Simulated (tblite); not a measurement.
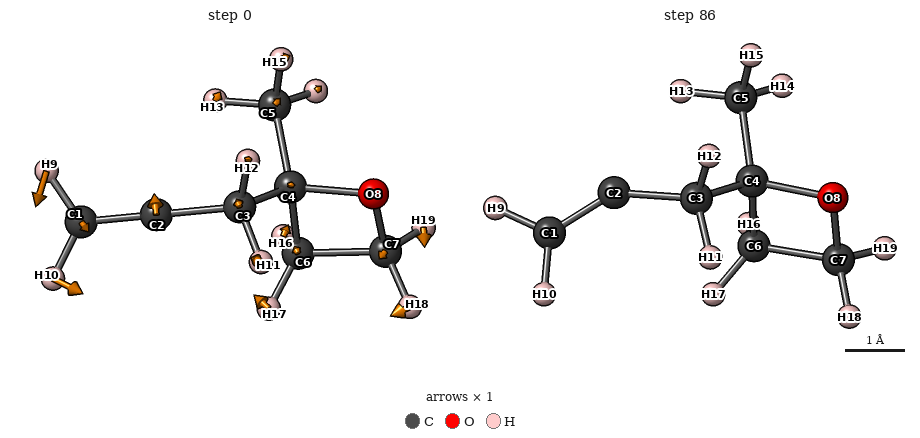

The structure of C7H11O (multiplicity 2) before (left) and after (right) a relaxation, at one scale. The orange arrows give the displacements, at their true length.

Style: ball-and-stick. Shown at a tilt.

These are results of GFN2-xTB geometry optimisation, gas phase in tblite 0.8.0, not measurements. 

Question: Summarise the run.

Answer: The atom that moves furthest after the best rigid fit is H10 (0.67 Å). By element the largest moves are H 0.67 Å, C 0.41 Å, O 0.07 Å. Among the contacts that change: C1–C2 1.316 → 1.294 Å, C5–H15 1.107 → 1.087 Å, C1–H10 1.075 → 1.094 Å, C7–O8 1.445 → 1.427 Å. Bond angles that change, for instance: C1–C2–C3 179.6° → 142.5°, H9–C1–H10 119.1° → 113.8°, C2–C1–H10 120.3° → 124.0°. The energy falls by 24.2 kJ/mol in 86 geometry steps.

Run time: the GFN2-xTB geometry optimisation behind this (19 atoms in its input) took 0.45 s on one thread of Arm Neoverse V2, with a peak memory of 0.18 GiB. The host was shared with other jobs, which can slow a run.
